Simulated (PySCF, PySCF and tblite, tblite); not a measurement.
# C₇H₁₁NS: a path driven as rotation about a bond, and NMR exchange, part 2 of 2

PySCF and tblite. Atoms count from 0.

## (9) Shieldings, saddle of leg 1: PBE0/pcSseg-1 in cyclohexane

The job: settings as JSON, then the geometry in Å.

```
{"job": {"kind": "nmr", "xc": "PBE0", "basis": "pcSseg-1", "solvent": "cyclohexane", "pop": false}, "charge": 0, "multiplicity": 1}
C      1.727069     3.113976     1.375151
C      1.527124     2.127146     0.713459
C      1.332199     0.997503    -0.097498
S      2.203692     0.842897    -1.480434
N      0.380033     0.074537     0.375670
C      0.991344    -1.174937     0.788550
C     -0.817828    -0.025080    -0.466463
C     -0.706603    -1.014106    -1.628100
C     -2.014729    -0.354575     0.425406
H      1.894945     3.970729     1.958693
H      1.518990    -1.686365    -0.026907
H      0.220631    -1.829316     1.187389
H      1.707069    -0.959157     1.583098
H     -0.970425     0.980954    -0.878236
H     -0.639868    -2.036286    -1.263615
H      0.169702    -0.797539    -2.234781
H     -1.587978    -0.930379    -2.258802
H     -2.935840    -0.240353    -0.139926
H     -2.038431     0.317947     1.278710
H     -1.961095    -1.377596     0.788634
```

Standard output:

```text
coarse grid: 17112 points
cycle   1  E = -725.4769518451  dE =  1.181e+00  |g| = 5.219e-01  |ddm| = 4.228e+00
cycle   2  E = -725.4205865957  dE =  5.637e-02  |g| = 7.299e-01  |ddm| = 1.163e+00
cycle   3  E = -725.5392017671  dE = -1.186e-01  |g| = 1.858e-01  |ddm| = 8.007e-01
cycle   4  E = -725.5476215345  dE = -8.420e-03  |g| = 6.412e-02  |ddm| = 2.715e-01
cycle   5  E = -725.5485636181  dE = -9.421e-04  |g| = 2.143e-02  |ddm| = 6.559e-02
cycle   6  E = -725.5486633030  dE = -9.968e-05  |g| = 7.747e-03  |ddm| = 2.483e-02
cycle   7  E = -725.5486808176  dE = -1.751e-05  |g| = 1.948e-03  |ddm| = 1.015e-02
cycle   8  E = -725.5486816360  dE = -8.184e-07  |g| = 5.336e-04  |ddm| = 2.588e-03
final grid: 160288 points
cycle   9  E = -725.6064790251  dE = -5.128e-05  |g| = 1.083e-02  |ddm| = 6.900e-02
cycle  10  E = -725.6064207020  dE =  5.832e-05  |g| = 1.769e-02  |ddm| = 3.132e-02
cycle  11  E = -725.6065084961  dE = -8.779e-05  |g| = 3.326e-03  |ddm| = 2.327e-02
cycle  12  E = -725.6065112602  dE = -2.764e-06  |g| = 5.249e-04  |ddm| = 3.549e-03
cycle  13  E = -725.6065113029  dE = -4.274e-08  |g| = 3.443e-04  |ddm| = 7.470e-04
cycle  14  E = -725.6065113331  dE = -3.012e-08  |g| = 5.450e-05  |ddm| = 2.881e-04
cycle  15  E = -725.6065113337  dE = -6.685e-10  |g| = 1.615e-05  |ddm| = 6.973e-05
converged SCF energy = -725.6065113337

GIAO shielding tensors (ppm)
atom      isotropic    diamagn.    paramagn.     s11        s22        s33       span
  0 C       94.222     256.007    -161.785     26.339     66.595    189.732    163.393
  1 C       92.999     251.839    -158.839     -9.864     -0.991    289.853    299.717
  2 C      -66.517     254.835    -321.352   -265.162    -43.913    109.524    374.686
  3 S     -613.352    1055.666   -1669.018  -1762.331   -749.042    671.318   2433.649
  4 N      163.343     331.611    -168.268     87.197    169.358    233.475    146.279
  5 C      148.151     247.125     -98.975    113.536    149.431    181.485     67.950
  6 C      128.430     244.980    -116.550     93.917    130.051    161.322     67.405
  7 C      169.031     248.776     -79.745    153.797    165.012    188.284     34.488
  8 C      162.080     247.137     -85.057    136.112    159.402    190.727     54.615
  9 H       27.905      33.047      -5.142     23.740     24.496     35.479     11.739
 10 H       29.058      30.543      -1.485     24.928     27.813     34.434      9.506
 11 H       28.902      31.615      -2.713     24.893     27.795     34.017      9.124
 12 H       29.230      29.847      -0.616     24.271     27.697     35.723     11.452
 13 H       28.827      32.819      -3.992     25.327     28.958     32.195      6.868
 14 H       30.487      31.123      -0.636     27.473     29.543     34.446      6.972
 15 H       29.223      30.518      -1.295     22.748     28.856     36.066     13.318
 16 H       30.936      29.820       1.116     26.420     28.506     37.882     11.462
 17 H       30.550      29.624       0.926     26.382     28.051     37.217     10.836
 18 H       30.399      30.614      -0.215     25.916     28.278     37.003     11.087
 19 H       30.325      31.062      -0.738     27.073     29.505     34.396      7.323
```

Run time: 39 s. Hardware: 1 thread of Arm Neoverse V1, shared host; peak memory 1.2 GiB.

This run: HOMO -6.38 eV, LUMO -2.92 eV; dipole 2.12 D.

## (10) Shieldings, end: PBE0/pcSseg-1 in cyclohexane

The job: settings as JSON, then the geometry in Å.

```
{"job": {"kind": "nmr", "xc": "PBE0", "basis": "pcSseg-1", "solvent": "cyclohexane", "pop": false}, "charge": 0, "multiplicity": 1}
C      2.756411     2.337973     1.407346
C      1.856706     1.866343     0.763038
C      0.804304     1.460179    -0.088933
S      0.405801     2.508009    -1.310891
N      0.205069     0.281264     0.135103
C      0.641527    -0.583973     1.203597
C     -0.900381    -0.156027    -0.701987
C     -0.430838    -1.207093    -1.708173
C     -2.070708    -0.659435     0.137830
H      3.541210     2.735183     1.979572
H      0.626360    -1.620374     0.868018
H     -0.007264    -0.486740     2.078593
H      1.657657    -0.324117     1.496533
H     -1.221898     0.732429    -1.257733
H     -0.118312    -2.122471    -1.209829
H      0.403948    -0.820284    -2.287713
H     -1.241692    -1.447907    -2.389540
H     -2.927728    -0.824366    -0.509505
H     -2.346915     0.078586     0.887519
H     -1.834322    -1.597580     0.634296
```

Standard output:

```text
coarse grid: 17112 points
cycle   1  E = -725.5050515260  dE =  1.258e+00  |g| = 5.481e-01  |ddm| = 4.167e+00
cycle   2  E = -725.3793585469  dE =  1.257e-01  |g| = 9.099e-01  |ddm| = 1.642e+00
cycle   3  E = -725.5779873778  dE = -1.986e-01  |g| = 2.012e-01  |ddm| = 1.215e+00
cycle   4  E = -725.5877574331  dE = -9.770e-03  |g| = 6.074e-02  |ddm| = 2.816e-01
cycle   5  E = -725.5884657841  dE = -7.084e-04  |g| = 2.841e-02  |ddm| = 6.200e-02
cycle   6  E = -725.5886544261  dE = -1.886e-04  |g| = 7.962e-03  |ddm| = 3.074e-02
cycle   7  E = -725.5886702242  dE = -1.580e-05  |g| = 2.660e-03  |ddm| = 9.524e-03
cycle   8  E = -725.5886717180  dE = -1.494e-06  |g| = 6.645e-04  |ddm| = 2.808e-03
final grid: 160288 points
cycle   9  E = -725.6456557390  dE = -5.246e-05  |g| = 1.102e-02  |ddm| = 6.120e-02
cycle  10  E = -725.6456015387  dE =  5.420e-05  |g| = 1.759e-02  |ddm| = 3.339e-02
cycle  11  E = -725.6456856770  dE = -8.414e-05  |g| = 3.697e-03  |ddm| = 2.493e-02
cycle  12  E = -725.6456887884  dE = -3.111e-06  |g| = 4.733e-04  |ddm| = 3.621e-03
cycle  13  E = -725.6456888231  dE = -3.472e-08  |g| = 3.098e-04  |ddm| = 7.260e-04
cycle  14  E = -725.6456888458  dE = -2.269e-08  |g| = 8.226e-05  |ddm| = 2.600e-04
cycle  15  E = -725.6456888473  dE = -1.501e-09  |g| = 3.189e-05  |ddm| = 1.084e-04
cycle  16  E = -725.6456888475  dE = -2.099e-10  |g| = 6.773e-06  |ddm| = 2.752e-05
converged SCF energy = -725.6456888475

GIAO shielding tensors (ppm)
atom      isotropic    diamagn.    paramagn.     s11        s22        s33       span
  0 C       82.008     257.703    -175.695     24.659     50.910    170.455    145.796
  1 C      106.058     252.798    -146.740     -4.890     15.668    307.396    312.286
  2 C        1.715     249.622    -247.907   -129.873     27.062    107.955    237.828
  3 S      126.548    1055.908    -929.360   -387.080    137.964    628.761   1015.841
  4 N       72.772     332.936    -260.164    -91.401    133.260    176.456    267.857
  5 C      151.570     247.592     -96.022    133.362    140.388    180.962     47.600
  6 C      137.092     243.193    -106.101    106.603    143.440    161.235     54.632
  7 C      168.446     247.117     -78.670    147.735    167.023    190.580     42.845
  8 C      165.957     248.008     -82.051    151.693    158.837    187.341     35.648
  9 H       27.495      33.659      -6.164     23.782     24.322     34.381     10.599
 10 H       28.698      31.425      -2.727     23.678     28.608     33.807     10.129
 11 H       28.677      30.513      -1.836     24.389     26.677     34.965     10.576
 12 H       27.498      30.616      -3.118     22.035     28.575     31.883      9.848
 13 H       25.419      31.131      -5.713     19.638     24.976     31.642     12.004
 14 H       30.553      30.610      -0.057     26.380     29.887     35.393      9.013
 15 H       30.487      29.976       0.511     25.350     29.327     36.785     11.435
 16 H       30.731      29.143       1.588     26.480     27.691     38.022     11.542
 17 H       30.419      29.004       1.415     26.014     27.673     37.569     11.555
 18 H       30.551      30.350       0.200     26.102     28.173     37.377     11.274
 19 H       30.491      30.825      -0.334     26.896     29.540     35.036      8.141
```

Run time: 40 s. Hardware: 1 thread of Arm Neoverse V1, shared host; peak memory 1.1 GiB.

In short: HOMO -6.09 eV, LUMO -1.70 eV; dipole 5.42 D.

## (11) Kinetics and line shapes

The job: settings as JSON, then the geometry in Å.

```
{"job": {"smiles": "C#CC(=S)N(C)C(C)C", "charge": 0, "mult": 1, "motion": "rotation", "what": "amide", "atoms": [2, 4], "drives": [{"terms": [["t", [1, 2, 4, 5], 0.25], ["t", [1, 2, 4, 6], 0.25], ["t", [3, 2, 4, 5], 0.25], ["t", [3, 2, 4, 6], 0.25]], "by": 180, "n": 12}], "flip": [2, 4], "study": "path", "level": {"kind": "nmr", "xc": "PBE0", "basis": "pcSseg-1", "solvent": "cyclohexane"}, "fields": [80, 200, 900], "first": 5, "seed": 666, "kind": "path"}, "charge": 0, "multiplicity": 1}
C      1.113947     3.266490     0.214839
C      1.238232     2.074547     0.321406
C      1.560224     0.711161     0.504637
S      3.085078     0.359683     1.051522
N      0.649123    -0.235403     0.238147
C      1.030306    -1.610848     0.439712
C     -0.684920     0.085617    -0.239679
C     -0.920777    -0.493877    -1.635193
C     -1.749581    -0.378620     0.755362
H      0.984194     4.302874     0.113978
H      1.894907    -1.855116    -0.182688
H      0.205459    -2.268943     0.188912
H      1.320761    -1.770212     1.481204
H     -0.729906     1.178531    -0.307876
H     -0.937270    -1.580618    -1.618155
H     -0.135976    -0.168355    -2.313973
H     -1.875800    -0.144691    -2.018135
H     -2.724649    -0.016560     0.440877
H     -1.536343     0.018094     1.745241
H     -1.792156    -1.463073     0.816827
```

Standard output:

```text
stationary points (kcal/mol above the start)
  n  kind          group   xTB      DFT    lowest mode
  0  minimum      Cs       0.00     0.00      26.1
  1  saddle       C1      20.37    25.12    -124.1
  2  minimum      C1       0.20     0.66      30.2

GFN2-xTB energies: T/K, barrier G, reaction G (kcal/mol), k forward, k back (1/s)
 150.00    20.12     0.35   3.06e-17   5.02e-17
 200.00    20.26     0.39   6.04e-10   8.05e-10
 250.00    20.41     0.42   1.49e-05   1.75e-05
 298.15    20.57     0.45     0.0105     0.0113
 350.00    20.74     0.49       1.65       1.65
 400.00    20.90     0.51       63.3       60.3
 500.00    21.25     0.56   1.08e+04    9.5e+03

PBE0/pcSseg-1 + D3(BJ), IEF-PCM cyclohexane energies: T/K, barrier G, reaction G (kcal/mol), k forward, k back (1/s)
 150.00    24.87     0.82   3.67e-24   2.89e-23
 200.00    25.01     0.86   3.89e-15   1.68e-14
 250.00    25.16     0.89   1.05e-09   3.15e-09
 298.15    25.32     0.92   3.45e-06   8.17e-06
 350.00    25.49     0.95    0.00178     0.0035
 400.00    25.65     0.98      0.161      0.276
 500.00    26.00     1.03       90.4        128
```

Barriers by level (kcal/mol; entropies in cal/(mol K)). Zero-point and thermal terms come from xTB in every row. ΔG‡ leaves symmetry out; the rate counts equivalent paths (a factor of 2); effective ΔG‡, where given, is the barrier that would give that rate by Eyring's equation alone:

| level | ΔE‡ | with zero-point | ΔH‡ | ΔS‡ | ΔG‡ (298 K) | ΔE of reaction | k at 298 K (1/s) | effective ΔG‡ |
| --- | --- | --- | --- | --- | --- | --- | --- | --- |
| GFN2-xTB | 20.37 | 19.80 | 19.21 | -4.6 | 20.57 | 0.20 | 0.011 | 20.16 |
| PBE0/pcSseg-1 + D3(BJ), IEF-PCM cyclohexane | 25.12 | 24.55 | 23.96 | -4.6 | 25.32 | 0.66 | 3.5e-06 | 24.91 |

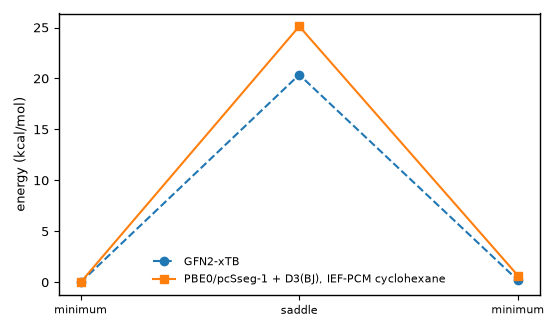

The xTB stationary points, at both levels.

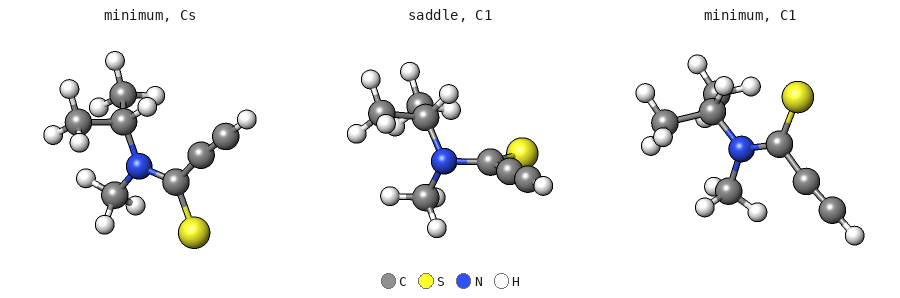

The stationary points in order.

Sites that the driver pairs across this motion, and where their lines would merge (no couplings; faster rotations or exchange between molecules can average them sooner):

| nucleus | sites: shielding (ppm) | proton frequency (MHz) | spread (Hz) | coalescence (K) | lines at 298 K |
| --- | --- | --- | --- | --- | --- |
| 13C | C6: 129.1; C6 (end): 137.1 | 900 | 1820 | 579 | – |
| 1H | H13: 26.59; H13 (end): 25.42 | 900 | 1052 | 564 | – |
| 13C | C7, C8: 164.9; C7 (end): 168.4; C8 (end): 166.0 | 900 | 800 | 556 | 3 |
| 13C | C0: 85.4; C0 (end): 82.0 | 900 | 771 | 556 | – |
| 15N | N4: 67.6; N4 (end): 72.8 | 900 | 471 | 544 | – |
| 1H | H9: 27.76; H9 (end): 27.50 | 900 | 239 | 528 | – |
| 13C | C2: 2.4; C2 (end): 1.7 | 900 | 154 | 518 | – |
| 1H | H14, H15, H16 and 3 more: 30.46; H14, H15, H16 (end): 30.59; H17, H18, H19 (end): 30.49 | 900 | 115 | 512 | 3 |

Rows that set an atom against itself at the end compare its shielding in the two forms.

## (12) Results

The summary covers parts 1 to 2.

| quantity | value |
| --- | --- |
| barrier (PBE0/pcSseg-1 + D3(BJ), IEF-PCM cyclohexane) | ΔE‡ 25.1, ΔG‡(298 K) 25.3 kcal/mol |
| barrier (GFN2-xTB) | ΔE‡ 20.4 kcal/mol |
| rate at 298 K | 3.5e-06 s⁻¹ |
| end of the path | 0.7 kcal/mol from the start |
| coalescence of 13C C7 | 556 K at 900 MHz |
| stages that failed or stayed incomplete | 1 |

What this shows: The barrier is 25.1 kcal/mol at the DFT level (xTB: 20.4); with thermal terms and the count of paths the DFT value gives a rate of 3.5e-06 s⁻¹ at 298 K. An error of 1.4 kcal/mol changes that rate tenfold. The 13C lines of C7 and its partners, 800 Hz apart at 900 MHz, merge at 556 K, so by this path alone the exchange at 298 K is slow for them; other paths were not followed. It was not proven that each saddle links the two ends.
